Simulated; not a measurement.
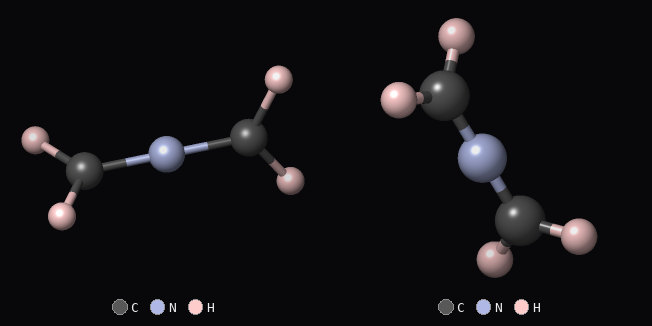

The picture comes from a calculation with the program.

Two views of one molecule.

The species has charge +1 and is a spin singlet.

Question: Give the formula.

Answer: C2H4N(+), 7 atoms: 2 carbon, 4 hydrogen and 1 nitrogen.

Question: Count the bonded pairs by element.

Answer: 4 C–H, 2 C–N. Sticks follow a distance rule.

Question: Give the symmetry (Schoenflies symbol).

Answer: D2d.

Question: How many sets of symmetry-equivalent atoms are there?

Answer: 3: 2 C, 1 N, 4 H.

The run behind this (7 atoms in its input) took 4.2 s of wall time on 2 threads of Intel Xeon Platinum 8488C. The host was shared with other jobs. The program was a development build.
